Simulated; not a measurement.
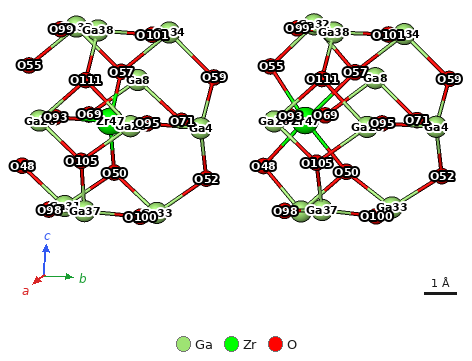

Two geometries of a defect cell of composition Ga$_{46}$ZrO$_{72}$ (cell charge −2), drawn at one scale. One is the start of a relaxation, the other its converged end. Style: ball-and-stick. Shown: the atoms within 4.2 Å of the atom that moves most (axes of the cell of the calculation (origin shifted)), slightly off an axis.

Computed with DFT, PBEsol, PAW, plane waves. Settings: plane-wave cutoff 420 eV; k-point mesh 1 × 1 × 1; mesh shifted by (0.25, 0.25, 0.25); collinear spin; atoms relaxed in a fixed cell; force threshold 0.03 eV/Å; at most 80 steps.

Which one is relaxed?

Answer. The right one is the relaxed one. After 12 geometry steps the energy has fallen by 4.943 eV per cell of the calculation. Largest force component: 5 eV/Å at the start, 0.03 eV/Å at the end. The largest move is that of Zr47, 1.61 Å roughly along [−1 −3 0]. By element the largest moves are Zr 1.61 Å, O 0.22 Å, Ga 0.21 Å. The cell doesn't change. Among the contacts that change: Zr47–O95 1.845 → 3.441 Å, Zr47–O48 3.575 → 2.106 Å, Zr47–O55 3.610 → 2.225 Å, Zr47–O69 3.310 → 2.365 Å. New bonds form: Zr47–O48 (3.57 → 2.11 Å), Zr47–O55 (3.61 → 2.23 Å), Zr47–O69 (3.31 → 2.36 Å). Bonds break: Zr47–O95 (1.85 → 3.44 Å). Among the angles between lasting bonds that change: Ga26–O93–Zr47 123.5° → 170.9°, Ga33–O50–Zr47 120.9° → 159.7°, Ga34–O57–Zr47 121.6° → 157.5°. The program noted that the starting moments weren't kept.

Limits of the set-up: the cell is charged, on a uniform background, and energies carry no finite-size correction.

Timing: the PBEsol relaxation behind this (119 atoms in its input) took 40 s of wall time on one NVIDIA GB300 GPU, with 8 threads of Arm Neoverse V2. Launch command: `dft run in.yaml --threads 8 --pin off --max-ram 118750MiB --runs-dir r --events-out ev --progress --plain --backend cuda --devices 0,`. The host was shared with other jobs. The program was a development build.
